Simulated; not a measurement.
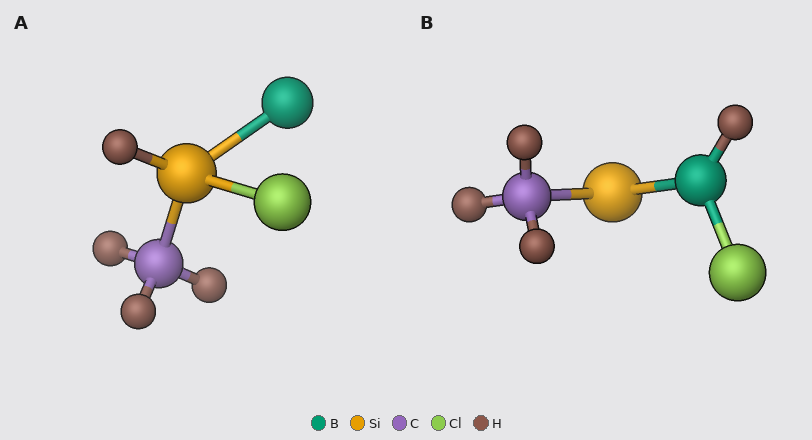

2 stationary structures of one formula. Geometries: PBE0-D4/def2-TZVP. Electronic energies: B3LYP-D4/def2-TZVPP, without zero-point energy. No frequency run is at hand to confirm each as a minimum. Each is one conformer, not always the lowest.

Which is lowest in energy, and by how much?

B is lowest (C1); A lies 168.5 kJ/mol above it (C1).

Of two timed runs behind this (B3LYP-D4/def2-TZVPP; inputs of 8 atoms), the shorter needed 2.9 s of wall time and the longer 3.1 s, on 2 threads of Arm Neoverse V2. The hosts were shared, and the program was a development build.
